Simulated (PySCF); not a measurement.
## Run report: C3H9FSi, geometry relaxation

System: C3H9FSi.
Method: PBE0-D3(BJ)/def2-SVP geometry optimisation, gas phase (PySCF 2.14.0).

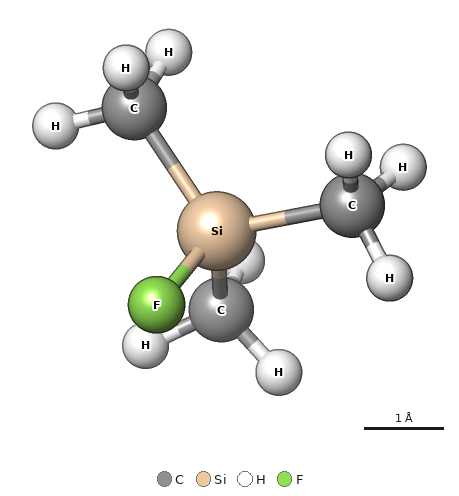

**Figure 1.** The structure as given in the input (ball-and-stick view, seen at a tilt). Bond lengths as drawn: C–H 1.09 Å, C–Si 1.90 Å and F–Si 1.63 Å.

Input
```
{"job": {"xc": "PBE0", "basis": "def2-SVP", "d3": "d3bj", "grid": 1, "kind": "geom"}, "charge": 0, "multiplicity": 1}
C     -1.444082     1.100088    -0.051597
Si     0.052376    -0.000466    -0.440389
C      1.675239     0.717640     0.231896
C     -0.230217    -1.806320     0.069019
H     -1.209258     2.151448    -0.189006
H     -1.783028     0.970376     0.971422
H     -2.277781     0.864108    -0.706575
H      1.917183     1.652973    -0.264760
H      2.506967     0.038450     0.069077
H      1.617773     0.916093     1.297261
H      0.594778    -2.436321    -0.250806
H     -1.135817    -2.202305    -0.381611
H     -0.326846    -1.910853     1.145003
F      0.204522    -0.009355    -2.064277
```

The first line tells a small driver script what to run in PySCF; the rest is the geometry in Å.

Hardware: 1 CPU thread, shared host.

Command:
```bash
OMP_NUM_THREADS=1 python <driver script> task.json out
```

Output
```
step   0  E = -508.55508721  max force = 0.018350
step   1  E = -508.55700048  max force = 0.005837
step   2  E = -508.55629915  max force = 0.013043
step   3  E = -508.55794050  max force = 0.003903
step   4  E = -508.55780998  max force = 0.008124
step   5  E = -508.55806069  max force = 0.000493
step   6  E = -508.55810237  max force = 0.000526
step   7  E = -508.55813185  max force = 0.000581
step   8  E = -508.55813830  max force = 0.000310
optimisation converged
```

Trajectory as extended XYZ (Å, eV, eV/Å), 9 frames, from step=0 to step=8
```
14
Properties=species:S:1:pos:R:3:forces:R:3 step=0 energy=-13838.48879
C    -1.4441    1.1001   -0.0516    0.7863  -0.5475  -0.1469
Si    0.0524   -0.0005   -0.4404   -0.0635   0.0042   0.5213
C     1.6752    0.7176    0.2319   -0.8392  -0.4160  -0.2856
C    -0.2302   -1.8063    0.0690    0.1490   0.9436  -0.2174
H    -1.2093    2.1515   -0.1890    0.1790   0.5003  -0.0939
H    -1.7830    0.9704    0.9714   -0.1291  -0.0942   0.5532
H    -2.2778    0.8641   -0.7066   -0.3654  -0.1965  -0.3413
H     1.9172    1.6530   -0.2648    0.0279   0.4577  -0.2726
H     2.5070    0.0384    0.0691    0.3588  -0.3831  -0.1139
H     1.6178    0.9161    1.2973   -0.0805   0.0835   0.5765
H     0.5948   -2.4363   -0.2508    0.4445  -0.2403  -0.1753
H    -1.1358   -2.2023   -0.3816   -0.4580  -0.1133  -0.2484
H    -0.3268   -1.9108    1.1450   -0.0396  -0.0015   0.5818
F     0.2045   -0.0094   -2.0643    0.0299   0.0031  -0.3374
14
Properties=species:S:1:pos:R:3:forces:R:3 step=1 energy=-13838.54085
C    -0.9357    1.5186   -0.0561   -0.2279  -0.1162  -0.0598
Si    0.0715    0.0026   -0.4840   -0.0464  -0.0033   0.2032
C     1.7573    0.0578    0.3236    0.0547   0.3002  -0.1113
C    -0.8362   -1.5670   -0.0297    0.1856  -0.1685  -0.0468
H    -0.4432    2.4825   -0.2523    0.1000  -0.0652  -0.0391
H    -1.2314    1.4949    1.0064    0.0446   0.0036  -0.0248
H    -1.8653    1.4869   -0.6506    0.0195   0.0765   0.0466
H     2.2618    0.9686   -0.0445    0.0803  -0.0697   0.0672
H     2.4091   -0.7996    0.0992   -0.0944  -0.0507  -0.0558
H     1.6795    0.1531    1.4193   -0.0621  -0.0349  -0.0343
H    -0.1865   -2.4165   -0.3046   -0.1056  -0.0254   0.0239
H    -1.8020   -1.7059   -0.5382    0.0110   0.1051  -0.0379
H    -1.0097   -1.6314    1.0575    0.0127   0.0616  -0.0285
F     0.2903   -0.0012   -2.1118    0.0280  -0.0130   0.0973
14
Properties=species:S:1:pos:R:3:forces:R:3 step=2 energy=-13838.52177
C    -1.4985    0.9175   -0.1533   -0.4415   0.5531   0.0713
Si    0.0861    0.0167   -0.4701    0.0541  -0.0195  -0.3524
C     1.5106    0.8417    0.3736    0.6707   0.1022   0.2269
C    -0.0425   -1.7649    0.0114   -0.3015  -0.6211   0.1390
H    -1.3275    1.9996   -0.3547   -0.1824  -0.3418   0.0802
H    -1.8173    0.8209    0.9080    0.1190   0.0206  -0.3293
H    -2.3368    0.5798   -0.7969    0.2538   0.0460   0.1641
H     1.7405    1.8428   -0.0457   -0.1000  -0.2624   0.0996
H     2.4100    0.1996    0.2334   -0.2244   0.3092   0.1055
H     1.3453    0.9557    1.4677    0.0166  -0.0612  -0.3594
H     0.8180   -2.3828   -0.3164   -0.1932   0.2153   0.0726
H    -0.9647   -2.1892   -0.4462    0.3357   0.0344   0.1818
H    -0.1404   -1.8659    1.1156    0.0321   0.0228  -0.3616
F     0.3769    0.0719   -2.0928   -0.0390   0.0025   0.2616
14
Properties=species:S:1:pos:R:3:forces:R:3 step=3 energy=-13838.56643
C    -1.3164    1.2009   -0.1497    0.0269   0.0332   0.0984
Si    0.0860    0.0043   -0.4404    0.0173   0.0154  -0.2007
C     1.6668    0.5532    0.3857   -0.0003  -0.0658   0.0897
C    -0.3846   -1.7483   -0.0037   -0.0266   0.0315   0.0863
H    -1.0039    2.2330   -0.3755   -0.0147  -0.0202   0.0005
H    -1.6399    1.1687    0.9038   -0.0163   0.0242  -0.0158
H    -2.1874    0.9642   -0.7799    0.0121  -0.0325  -0.0010
H     2.0005    1.5265   -0.0060   -0.0284   0.0062  -0.0059
H     2.4714   -0.1775    0.2045   -0.0091   0.0208   0.0136
H     1.5362    0.6515    1.4757    0.0172  -0.0035  -0.0115
H     0.3955   -2.4609   -0.3128    0.0145   0.0162   0.0020
H    -1.3252   -2.0378   -0.4989    0.0190   0.0069   0.0087
H    -0.5280   -1.8524    1.0844   -0.0116  -0.0261  -0.0181
F     0.3902    0.0187   -2.0536    0.0001  -0.0063  -0.0462
14
Properties=species:S:1:pos:R:3:forces:R:3 step=4 energy=-13838.56288
C    -1.3134    1.1998   -0.1331    0.0453  -0.0878  -0.1397
Si    0.0889    0.0129   -0.4884   -0.0680  -0.0390   0.4177
C     1.6565    0.5396    0.3879   -0.0459   0.0637  -0.2132
C    -0.3725   -1.7372   -0.0149    0.0495   0.0633  -0.1540
H    -1.0310    2.2390   -0.3505    0.0269   0.0746  -0.0279
H    -1.6189    1.1464    0.9220    0.0152  -0.0250   0.0668
H    -2.1906    0.9518   -0.7492   -0.0458   0.0041  -0.0148
H     1.9863    1.5191    0.0102    0.0447   0.0451   0.0140
H     2.4729   -0.1767    0.2225    0.0559  -0.0589  -0.0227
H     1.5024    0.6328    1.4725   -0.0661  -0.0169   0.0568
H     0.4209   -2.4377   -0.3148    0.0244  -0.0427  -0.0046
H    -1.3052   -2.0556   -0.5009   -0.0643  -0.0235  -0.0425
H    -0.5101   -1.8314    1.0720   -0.0005   0.0393   0.0692
F     0.3728    0.0401   -2.1019    0.0287   0.0036  -0.0051
14
Properties=species:S:1:pos:R:3:forces:R:3 step=5 energy=-13838.56970
C    -1.3070    1.2066   -0.1319   -0.0033   0.0069  -0.0213
Si    0.0874    0.0103   -0.4641   -0.0015  -0.0080   0.0254
C     1.6657    0.5353    0.3838    0.0065   0.0049  -0.0097
C    -0.3887   -1.7384   -0.0173    0.0033  -0.0053  -0.0078
H    -1.0098    2.2412   -0.3632   -0.0036   0.0007  -0.0046
H    -1.6118    1.1699    0.9263    0.0077   0.0019   0.0013
H    -2.1880    0.9614   -0.7455   -0.0004  -0.0019   0.0060
H     2.0011    1.5154    0.0099   -0.0016   0.0034   0.0072
H     2.4743   -0.1901    0.2044    0.0011  -0.0001  -0.0012
H     1.5210    0.6204    1.4727   -0.0037  -0.0086  -0.0026
H     0.3983   -2.4484   -0.3158   -0.0002   0.0007   0.0039
H    -1.3232   -2.0381   -0.5165    0.0013   0.0009  -0.0025
H    -0.5384   -1.8377    1.0698   -0.0054   0.0021  -0.0015
F     0.3788    0.0355   -2.0792   -0.0002   0.0023   0.0075
14
Properties=species:S:1:pos:R:3:forces:R:3 step=6 energy=-13838.57084
C    -1.2460    1.2702   -0.1401   -0.0132   0.0066   0.0116
Si    0.0920    0.0096   -0.4606    0.0003   0.0002  -0.0270
C     1.6841    0.4513    0.4068    0.0071   0.0085   0.0056
C    -0.4718   -1.7171   -0.0344    0.0009  -0.0147   0.0128
H    -0.9093    2.2876   -0.3934    0.0000  -0.0091  -0.0015
H    -1.5400    1.2642    0.9220    0.0001   0.0107  -0.0041
H    -2.1431    1.0495   -0.7395   -0.0006   0.0026   0.0027
H     2.0551    1.4296    0.0634    0.0049   0.0004   0.0064
H     2.4672   -0.2974    0.2098   -0.0064   0.0048   0.0005
H     1.5356    0.5100    1.4971    0.0037  -0.0070  -0.0037
H     0.2894   -2.4591   -0.3219   -0.0027  -0.0036   0.0033
H    -1.4090   -1.9729   -0.5530    0.0086   0.0055   0.0004
H    -0.6460   -1.8145    1.0493   -0.0072  -0.0037  -0.0056
F     0.4013    0.0321   -2.0724    0.0045  -0.0011  -0.0014
14
Properties=species:S:1:pos:R:3:forces:R:3 step=7 energy=-13838.57164
C    -1.1684    1.3444   -0.1365   -0.0097  -0.0069   0.0074
Si    0.0932    0.0077   -0.4600    0.0216   0.0079  -0.0299
C     1.7049    0.3491    0.4163   -0.0096   0.0009   0.0219
C    -0.5715   -1.6867   -0.0485   -0.0009  -0.0052   0.0095
H    -0.7828    2.3361   -0.4197    0.0025  -0.0077  -0.0003
H    -1.4375    1.3766    0.9315   -0.0015   0.0081  -0.0003
H    -2.0894    1.1602   -0.7111   -0.0054   0.0075  -0.0006
H     2.1193    1.3228    0.1125    0.0043   0.0015  -0.0003
H     2.4537   -0.4258    0.1897   -0.0054   0.0035  -0.0007
H     1.5573    0.3701    1.5081    0.0125  -0.0011   0.0020
H     0.1568   -2.4683   -0.3147   -0.0010  -0.0060   0.0001
H    -1.5057   -1.8918   -0.5941    0.0051   0.0019   0.0016
H    -0.7818   -1.7736    1.0296   -0.0063  -0.0033  -0.0010
F     0.4118    0.0225   -2.0700   -0.0062  -0.0011  -0.0093
14
Properties=species:S:1:pos:R:3:forces:R:3 step=8 energy=-13838.57181
C    -1.1379    1.3707   -0.1380    0.0004  -0.0052   0.0095
Si    0.0959    0.0072   -0.4600   -0.0091   0.0029  -0.0159
C     1.7092    0.3104    0.4279   -0.0022  -0.0012   0.0008
C    -0.6079   -1.6745   -0.0582    0.0021   0.0043   0.0074
H    -0.7329    2.3502   -0.4366    0.0014  -0.0024   0.0007
H    -1.3941    1.4221    0.9324   -0.0023   0.0042   0.0002
H    -2.0690    1.2020   -0.7007   -0.0013   0.0015  -0.0024
H     2.1409    1.2828    0.1445    0.0008  -0.0012  -0.0011
H     2.4460   -0.4720    0.1877   -0.0002   0.0025   0.0007
H     1.5602    0.3115    1.5196    0.0032   0.0002   0.0015
H     0.1069   -2.4722   -0.3132    0.0005  -0.0023   0.0005
H    -1.5375   -1.8590   -0.6188    0.0011   0.0004  -0.0009
H    -0.8380   -1.7569    1.0161   -0.0024  -0.0026   0.0000
F     0.4180    0.0212   -2.0694    0.0081  -0.0010  -0.0011
```

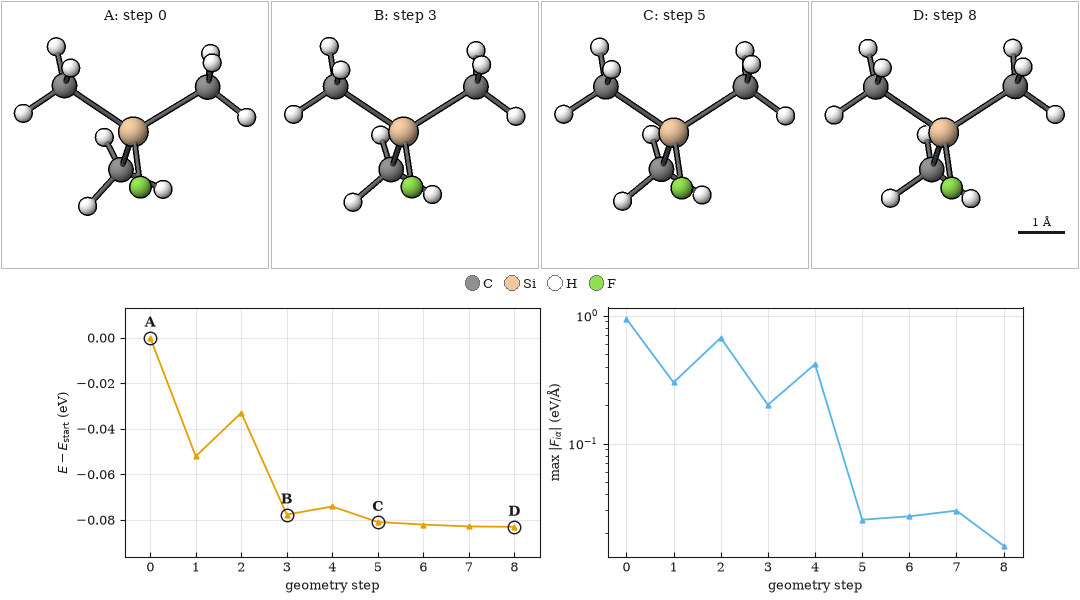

**Figure 2.** Frames of the relaxation (ball-and-stick view, seen at a tilt) above the curves, on which the letters mark them (steps are counted from 0).

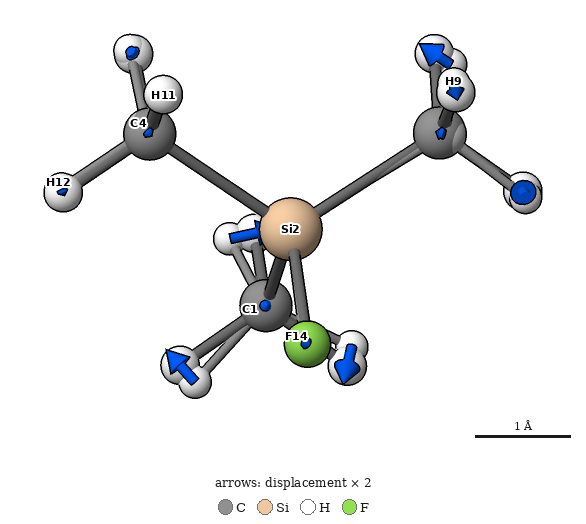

**Figure 3.** Start (faint) and end (solid) with the displacements as blue arrows, magnified 2 times (ball-and-stick view, seen at a tilt). The two geometries are laid on each other by the best rigid fit. Over 8 geometry steps the energy falls by 0.083 eV. Largest force component: 0.94 eV/Å at the start, 0.016 eV/Å at the end. The largest move after the best rigid fit is that of H6, 0.27 Å. Largest moves by element: H 0.27 Å, C 0.06 Å, F 0.04 Å, Si 0.03 Å. Among the contacts that change: C1–Si2 1.898 → 1.867 Å, C1–H5 1.086 → 1.101 Å, Si2–F14 1.631 → 1.641 Å. (Atoms are counted from 1 in the order of the input.)

Results in brief

- outcome: converged
- total energy: −508.558138 hartree
- dipole moment: 1.94 D
- point group: C3v
- wall time: 41 s
- peak memory: 0.5 GiB

Hardware used: one thread of Arm Neoverse V2. The machine was shared with other jobs.
